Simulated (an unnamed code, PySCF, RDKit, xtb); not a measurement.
# Which structure has the formula CH2FNaO+?, part 2 of 2

Given the formula CH2FNaO+ (charge +1, odd number of electrons) and nothing else, which arrangement of the atoms is the most stable in the gas at 298.15 K, and what are its properties?

xtb, the unnamed code and PySCF; isolated molecules.

### Step 12. The ranking

Energies in kcal/mol from c249; G adds the thermal terms to the CCSD(T)/def2-SVP + MP2/def2-TZVPP - MP2/def2-SVP energy. The columns left of the relaxed level are at the tight-binding geometries.

```csv
label,SMILES,spin,GFN2-xTB,HF/STO-3G,r2SCAN-D4/def2-SVP,B3LYP-D3(BJ)/6-311G**,HF/def2-SVP,MP2/def2-SVP,CCSD(T)/def2-SVP + MP2/def2-TZVPP - MP2/def2-SVP,G,share at equilibrium,T1
c249,[CH][O][Na][FH] ‡,doublet,0.0,0.0,0.0,0.0,0.0,0.0,0.0,0.0,100.0 %,0.016
c282b,[CH]1[OH][Na][F]1 ‡,doublet,-16.3,-32.6,0.9,7.5,6.6,11.1,8.7,16.6,< 0.1 %,0.013
```

‡ marks the bonded skeleton alone, with all bonds drawn single: no Lewis structure was assigned that passes a check against the bond lengths.

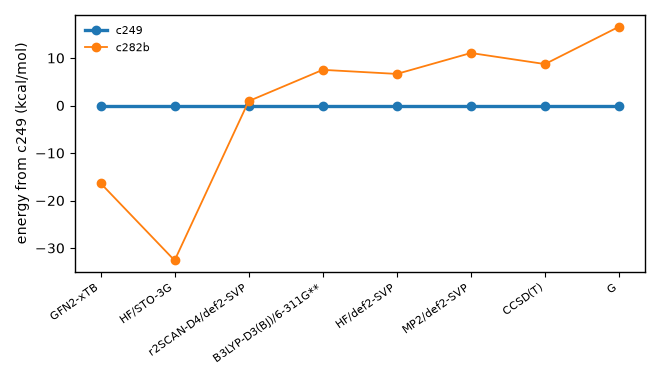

The finalists at each level, measured from c249.

Lowest found: c249, `[CH][O][Na][FH]` ‡, a doublet. Bond lengths: F2–Na3 2.151 Å, C1–O4 1.185 Å, Na3–O4 2.245 Å, C1–H5 1.115 Å, F2–H6 0.928 Å. Angles: F2–Na3–O4 172.1°, C1–O4–Na3 158.9°, Na3–F2–H6 179.6°, O4–C1–H5 125.5°.

```xyz
6

C    -1.0426   -2.3575    0.4536
F     1.4492    2.3209   -0.9503
Na    0.3675    0.6587   -0.1171
O    -0.6732   -1.2323    0.5013
H    -1.6798   -2.8625    1.2167
H     1.9175    3.0348   -1.3146
```

‡ marks the bonded skeleton alone, with all bonds drawn single: no Lewis structure was assigned that passes a check against the bond lengths.

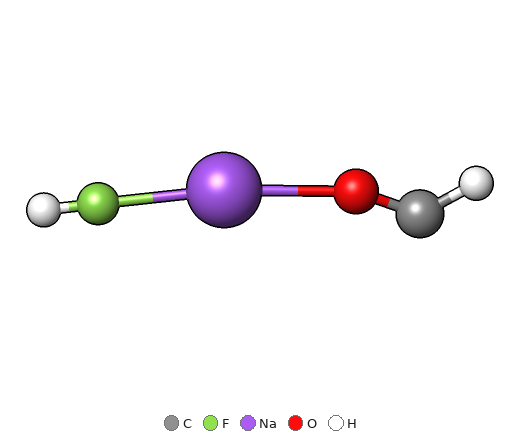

The lowest structure found, seen from a chosen angle (carbon grey, fluorine green, sodium purple, oxygen red, hydrogen white).

### Step 13. Density, orbitals and dipole (PBE0/def2-TZVPD)

input.yaml reads:

```yaml
crystal:
  periodic: [false, false, false]
  atoms:
    - {symbol: C, position_ang: [-1.042630, -2.357544, 0.453620]}
    - {symbol: F, position_ang: [1.449224, 2.320947, -0.950298]}
    - {symbol: Na, position_ang: [0.367497, 0.658720, -0.117126]}
    - {symbol: O, position_ang: [-0.673181, -1.232266, 0.501292]}
    - {symbol: H, position_ang: [-1.679811, -2.862514, 1.216706]}
    - {symbol: H, position_ang: [1.917502, 3.034836, -1.314593]}
basis:
  gaussian:
    orbitals: def2-TZVPD
total_charge: 1
magnetization:
  spin_polarized: true
  initial_magnetization: 1
hamiltonian:
  xc: pbe0
output: {forces: true, orbitals: {seedname: orbitals}}
```

The run is started by

```console
dft run input.yaml --threads 2 --pin off --max-ram 4350MiB --events-out events.jsonl --progress --plain --runs-dir runs
```

The log of the run, shortened:

```text
Warning: RAYON_NUM_THREADS=2 ignored (pool sized by the plan → 2); use --threads N
Functional definition: PBE0
  name "PBE0"
[...]
987 factors; their error is unknown
[...]
mean field -10236.93493951 eV, -376.2004201833 hartree, gradient 4.1e-5 eV, S^2 0.753823; 0 other end points of the search recorded, 0 dependent functions left out
[...]
reference -10236.93498052 eV, -376.2004216903 hartree; 18, 17 occupied and 152, 153 virtual orbitals, 987 factors
Total energy: -10236.93498052 eV, -376.2004216903 hartree
Atom 0 at    -1.042630    -2.357544     0.453620 Å, force     0.133876     0.546086     0.098712 eV/Å
Atom 1 at     1.449224     2.320947    -0.950298 Å, force     0.070823     0.109147    -0.054377 eV/Å
Atom 2 at     0.367497     0.658720    -0.117126 Å, force    -0.053759    -0.080267     0.042773 eV/Å
Atom 3 at    -0.673181    -1.232266     0.501292 Å, force    -0.166451    -0.554112    -0.049120 eV/Å
Atom 4 at    -1.679811    -2.862514     1.216706 Å, force     0.021435    -0.013004    -0.043346 eV/Å
Atom 5 at     1.917502     3.034836    -1.314593 Å, force    -0.005924    -0.007851     0.005359 eV/Å
Dipole moment:     0.147423     0.388584    -0.016130 e Å
```

Wall time 6.3 s (2 threads of Arm Neoverse V1, shared host).

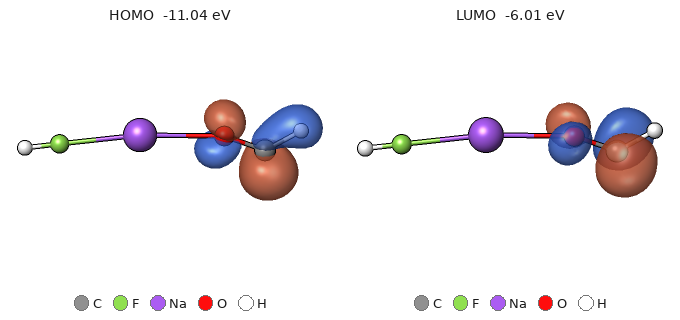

Frontier orbitals of this run (spin up), surfaces at ±0.2 Å^-3/2.

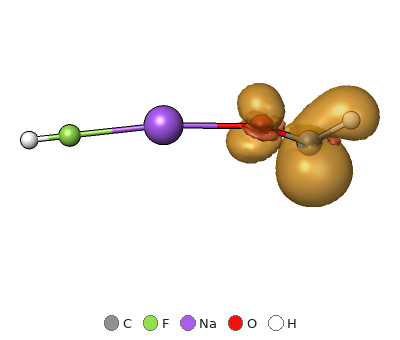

Spin density, surfaces at ±0.03 e/Å³.

### Step 14. Frequencies after a tight-binding relaxation (GFN2-xTB)

start.xyz reads:

```xyz
6
c249
C     -1.042630    -2.357544     0.453620
F      1.449224     2.320947    -0.950298
Na     0.367497     0.658720    -0.117126
O     -0.673181    -1.232266     0.501292
H     -1.679811    -2.862514     1.216706
H      1.917502     3.034836    -1.314593
```

The run is started by

```console
xtb start.xyz --gfn 2 --ohess tight --chrg 1 --uhf 1
```

The log of the run, shortened:

```text
* xtb version 6.7.1
[...]
          :  # basis functions                  18          :
[...]
          :  # electrons                        19          :
[...]
          :  Hamiltonian                  GFN2-xTB          :
[...]
          :  net charge                          1          :
          :  unpaired electrons                  1          :
[...]
   *** convergence criteria satisfied after 13 iterations ***
[...]
   *** GEOMETRY OPTIMIZATION CONVERGED AFTER 14 ITERATIONS ***
[...]
   *** convergence criteria satisfied after 3 iterations ***
[...]
         ::                     SUMMARY                     ::
         :::::::::::::::::::::::::::::::::::::::::::::::::::::
         :: total energy             -11.702766979708 Eh    ::
         :: gradient norm              0.000127893484 Eh/a0 ::
         :: HOMO-LUMO gap              1.311029880215 eV    ::
         ::.................................................::
         :: SCC energy               -11.784764960349 Eh    ::
         :: -> isotropic ES            0.156138803472 Eh    ::
         :: -> anisotropic ES         -0.004211828261 Eh    ::
         :: -> anisotropic XC          0.003972907153 Eh    ::
         :: -> dispersion             -0.000998202622 Eh    ::
         :: repulsion energy           0.081997980641 Eh    ::
         :: add. restraining           0.000000000000 Eh    ::
         :: total charge               1.000000000000 e     ::
         :::::::::::::::::::::::::::::::::::::::::::::::::::::
[...]
        10        1.0000           -0.5079650             -13.8224 (HOMO)
        11                         -0.4597855             -12.5114 (LUMO)
[...]
     #   Z          covCN         q      C6AA      α(0)
     1   6          1.869     0.154    27.393     8.454
     2   9          1.337    -0.393    13.417     4.328
     3  11          1.341     0.792    67.128    26.519
     4   8          1.509    -0.194    17.359     5.619
     5   1          0.923     0.166     1.287     1.774
     6   1          0.741     0.474     0.378     0.971
[...]
          | TOTAL ENERGY              -11.702766979708 Eh   |
          | TOTAL ENTHALPY            -11.669546104395 Eh   |
          | TOTAL FREE ENERGY         -11.709108935947 Eh   |
          | GRADIENT NORM               0.000127963758 Eh/α |
[...]
```

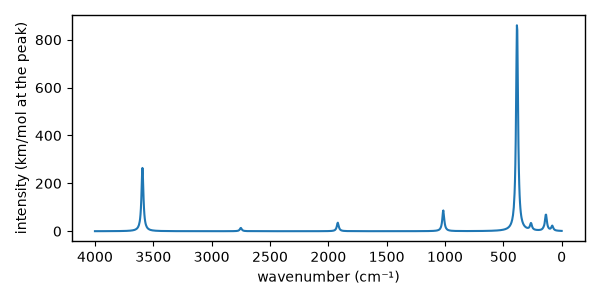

Harmonic infrared spectrum, unscaled, lines broadened by 10 cm⁻¹.

### Step 15. Electronic excitations (TD-B3LYP/def2-SVPD)

calc.py reads:

```python
from pyscf import gto, dft, tdscf

mol = gto.M(
    atom='''
C     -1.042630    -2.357544     0.453620
F      1.449224     2.320947    -0.950298
Na     0.367497     0.658720    -0.117126
O     -0.673181    -1.232266     0.501292
H     -1.679811    -2.862514     1.216706
H      1.917502     3.034836    -1.314593
''',
    verbose=3,
    charge=1,
    max_memory=3100,
    basis='def2-svpd',
    spin=1,
)

ks = dft.UKS(mol)
ks.xc = 'b3lyp'
ks = ks.density_fit(auxbasis='def2-universal-jkfit')
ks.max_cycle = 100
ks.grids.level = 2
ks.kernel()
if not ks.converged:
    ks = ks.newton().run(ks.mo_coeff, ks.mo_occ)

etot = ks.e_tot
print('E = %.10f Eh' % etot)

td = tdscf.TDA(ks)
td.nstates = 5
td.kernel()
td.analyze()
roots = td.e * 27.211386
osc = td.oscillator_strength()
print('state   eV      nm      f')
for i, (w, f) in enumerate(zip(roots, osc), 1):
    print('%3d %9.4f %8.1f %9.5f' % (i, w, 1239.842 / w, f))
```

The run is started by

```console
OMP_NUM_THREADS=2 python calc.py
```

The log of the run:

```text
WARN: HOMO -0.180779030712429 >= LUMO -0.180779030712428

converged SCF energy = -376.243148435446  <S^2> = 0.75299314  2S+1 = 2.0029909
E = -376.2431484354 Eh
Excitation energies (eV)
[2.16523825 4.65191161 6.13194235 6.62241071 6.71336791]

** Excitation energies and oscillator strengths **
state   eV      nm      f
  1    2.1652    572.6   0.00176
  2    4.6519    266.5   0.00038
  3    6.1319    202.2   0.00215
  4    6.6224    187.2   0.03246
  5    6.7134    184.7   0.00163
```

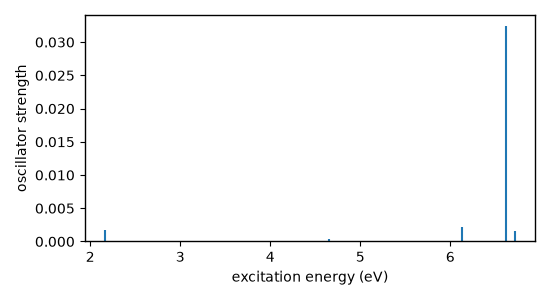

Vertical excitations as sticks.

The roots found:

```
excited state  energy (eV)  strength
            1        2.165    0.0018
            2        4.652    0.0004
            3        6.132    0.0022
            4        6.622    0.0325
            5        6.713    0.0016
```

### Step 16. One electron fewer at the same geometry (PBE0/def2-TZVPD)

Edit input.yaml of step 13 so:

```diff
@@ -1 +1,4 @@
+basis:
+  gaussian:
+    orbitals: def2-TZVPD
 crystal:
@@ -9,11 +12,4 @@
     - {symbol: H, position_ang: [1.917502, 3.034836, -1.314593]}
-basis:
-  gaussian:
-    orbitals: def2-TZVPD
-total_charge: 1
-magnetization:
-  spin_polarized: true
-  initial_magnetization: 1
+total_charge: 2
 hamiltonian:
-  xc: pbe0
-output: {forces: true, orbitals: {seedname: orbitals}}
+  xc: {name: PBE0}
```

The run is started by

```console
dft run input.yaml --threads 2 --pin off --max-ram 4350MiB --events-out events.jsonl --progress --plain --runs-dir runs
```

The log of the run:

```text
Warning: RAYON_NUM_THREADS=2 ignored (pool sized by the plan → 2); use --threads N
Functional definition: PBE0
  name "PBE0"
  parameter a = 0.25
  parameter kappa = 0.804
  parameter beta = 0.06672455060314922
  exchange = (1 - a)*pbe_x(kappa = kappa, mu = beta*pi^2/3) + a*exact_x
  correlation = pbe_c(beta = beta)
987 factors; their error is unknown
mean field evaluation 1: about -10195.0163 eV, gradient 1.4e2 eV
mean field evaluation 2: about -9916.4630 eV, gradient 2.7e2 eV
mean field evaluation 4: about -10218.9427 eV, gradient 4.2e1 eV
mean field evaluation 8: about -10222.6132 eV, gradient 4.1e-1 eV
mean field evaluation 16: about -10222.6506 eV, gradient 4.1e-5 eV
mean field -10222.65057753 eV, -375.6754795629 hartree, gradient 4.1e-5 eV, S^2 0.000000; 0 other end points of the search recorded, 0 dependent functions left out
reference -10222.65061163 eV, -375.6754808159 hartree; 17, 17 occupied and 153, 153 virtual orbitals, 987 factors
Total energy: -10222.65061163 eV, -375.6754808159 hartree
```

It took 2.6 s on 2 threads of Arm Neoverse V1, shared host.

Difference from the parent: 14.28 eV. Only this spin of the product was run; a higher spin can lie lower.

### Step 17. One electron more at the same geometry (PBE0/def2-TZVPD)

Edit input.yaml of step 16 so:

```diff
@@ -12,4 +12,5 @@
     - {symbol: H, position_ang: [1.917502, 3.034836, -1.314593]}
-total_charge: 2
 hamiltonian:
   xc: {name: PBE0}
+scf:
+  lower_state_search: off
```

The run is started by

```console
dft run input.yaml --threads 2 --pin off --max-ram 4350MiB --events-out events.jsonl --progress --plain --runs-dir runs
```

The log of the run, shortened:

```text
Warning: RAYON_NUM_THREADS=2 ignored (pool sized by the plan → 2); use --threads N
Functional definition: PBE0
  name "PBE0"
[...]
987 factors; their error is unknown
[...]
mean field -10241.01082420 eV, -376.3502061831 hartree, gradient 1.9e-6 eV, S^2 0.000000; 0 other end points of the search recorded, 0 dependent functions left out
reference -10241.01087191 eV, -376.3502079361 hartree; 18, 18 occupied and 152, 152 virtual orbitals, 987 factors
Total energy: -10241.01087191 eV, -376.3502079361 hartree
Checks for a lower state left out: stability, starts, cluster_reference, orbital_swaps, neighbouring_geometries, increment
```

Wall time 2.7 s (2 threads of Arm Neoverse V1, shared host).

Parent less the species with the added electron: 4.08 eV.

### Step 18. The quartet at the same geometry (PBE0/def2-TZVPD)

input.yaml reads:

```yaml
crystal:
  periodic: [false, false, false]
  atoms:
    - symbol: C
      position_ang: [-1.042630, -2.357544, 0.453620]
    - symbol: F
      position_ang: [1.449224, 2.320947, -0.950298]
    - symbol: Na
      position_ang: [0.367497, 0.658720, -0.117126]
    - symbol: O
      position_ang: [-0.673181, -1.232266, 0.501292]
    - symbol: H
      position_ang: [-1.679811, -2.862514, 1.216706]
    - symbol: H
      position_ang: [1.917502, 3.034836, -1.314593]
basis:
  gaussian:
    orbitals: def2-TZVPD
total_charge: 1
magnetization:
  spin_polarized: true
  initial_magnetization: 3
hamiltonian:
  xc: pbe0
```

The run is started by

```console
dft run input.yaml --threads 2 --pin off --max-ram 4350MiB --events-out events.jsonl --progress --plain --runs-dir runs
```

The log of the run:

```text
Warning: RAYON_NUM_THREADS=2 ignored (pool sized by the plan → 2); use --threads N
Functional definition: PBE0
  name "PBE0"
  parameter a = 0.25
  parameter kappa = 0.804
  parameter beta = 0.06672455060314922
  exchange = (1 - a)*pbe_x(kappa = kappa, mu = beta*pi^2/3) + a*exact_x
  correlation = pbe_c(beta = beta)
987 factors; their error is unknown
mean field evaluation 1: about -10218.2969 eV, gradient 6.3e1 eV
mean field evaluation 2: about -10203.5282 eV, gradient 9.2e1 eV
mean field evaluation 4: about -10230.4097 eV, gradient 4.4e0 eV
mean field evaluation 8: about -10230.5127 eV, gradient 2.2e-1 eV
mean field evaluation 16: about -10230.5556 eV, gradient 5.4e-4 eV
mean field evaluation 32: about -10230.4301 eV, gradient 6.0e-1 eV
mean field -10230.55557180 eV, -375.9659827441 hartree, gradient 7.6e-6 eV, S^2 3.755011; 2 other end points of the search recorded, 0 dependent functions left out
reference -10230.55561398 eV, -375.9659842941 hartree; 19, 16 occupied and 151, 154 virtual orbitals, 987 factors
Total energy: -10230.55561398 eV, -375.9659842941 hartree
```

It took 11 s on 2 threads of Arm Neoverse V1, shared host; peak memory 0.54 GiB.

It lies 6.38 eV above the doublet.

### Step 19. Stability of the SCF solution (PBE0/def2-SVP)

calc.py reads:

```python
# CH2FNaO
from pyscf import gto, dft

mol = gto.M(
    atom='''
C   -1.042630  -2.357544   0.453620
F    1.449224   2.320947  -0.950298
Na   0.367497   0.658720  -0.117126
O   -0.673181  -1.232266   0.501292
H   -1.679811  -2.862514   1.216706
H    1.917502   3.034836  -1.314593
''',
    charge=1,
    basis='def2-svp',
    spin=1,
    max_memory=3100,
    verbose=3,
)

ks = dft.UKS(mol, xc='pbe0')
ks = ks.density_fit(auxbasis='def2-universal-jkfit')
ks.max_cycle = 100
ks.grids.level = 3
ks.kernel()
if not ks.converged:
    ks = ks.newton().run(ks.mo_coeff, ks.mo_occ)

etot = ks.e_tot
print(f'total energy: {etot:.8f} hartree')
mo_i, mo_e, stable_i, stable_e = ks.stability(internal=True, external=True, return_status=True)
print('stable: internal', stable_i, 'external', stable_e)
```

The run is started by

```console
OMP_NUM_THREADS=2 python calc.py
```

The log of the run:

```text
WARN: HOMO -0.17500633752128 >= LUMO -0.175006337521278

converged SCF energy = -375.886544212112  <S^2> = 0.75299986  2S+1 = 2.0029976
total energy: -375.88654421 hartree
<class 'pyscf.df.df_jk.DFUKS'> wavefunction is stable in the internal stability analysis
<class 'pyscf.df.df_jk.DFUKS'> wavefunction is stable in the real -> complex stability analysis
<class 'pyscf.df.df_jk.DFUKS'> wavefunction has an UHF/UKS -> GHF/GKS instability
stable: internal True external False
```

The stability test raises a flag; for an open shell a flag towards a general spinor solution can be the free rotation of the spin.

### Step 20. Summary of results

The summary covers parts 1 to 2.

| quantity | value |
| --- | --- |
| lowest structure found | [CH][O][Na][FH] ‡, doublet |
| next finalist | [CH]1[OH][Na][F]1 ‡, doublet, 16.6 kcal/mol higher in G |
| share at equilibrium, among the finalists | 100.0 % |
| funnel | 21 starts, 14 minima at GFN2-xTB, 5 screening runs, 3 relaxed, 2 ranked |
| harmonic wavenumbers, lowest and highest (B3LYP-D3(BJ)/6-311G**) | 14 and 4015 cm⁻¹ |
| rotational constants, same geometry | 7.117, 0.05425, 0.05384 cm⁻¹ |
| HOMO energy (highest over α and β) (PBE0/def2-TZVPD) | -11.04 eV |
| LUMO energy (lowest over α and β) (PBE0/def2-TZVPD) | -6.29 eV |
| lowest excitation (TD-B3LYP/def2-SVPD) | 2.17 eV (f = 0.002) |
| strongest of the states computed, same level | 6.62 eV (f = 0.032) |
| vertical ionisation energy (to the singlet ion of charge +2) | 14.28 eV |
| vertical recombination energy (electron added) | 4.08 eV |
| vertical quartet less doublet | +6.38 eV |

**Reading.** The search ends on `[CH][O][Na][FH]` ‡. It came from a random start; the drawn patterns missed it. The margin of 16.6 kcal/mol over the next finalist is beyond the usual error of the last level; it says nothing of structures that weren't ranked. r2SCAN-D4/def2-SVP, B3LYP-D3(BJ)/6-311G**, HF/def2-SVP and MP2/def2-SVP already put its bonding pattern lowest among the structures in one piece; GFN2-xTB and HF/STO-3G favour the doublet [CH]1[OH][Na][F]1 ‡. The stability test raises a flag; for an open shell a flag towards a general spinor solution can be the free rotation of the spin. Lowest found is not proven lowest: the search is finite, and each finalist counts with one conformer. Patterns outside the rules of the enumeration were met only by chance.

‡ marks the bonded skeleton alone, with all bonds drawn single: no Lewis structure was assigned that passes a check against the bond lengths.
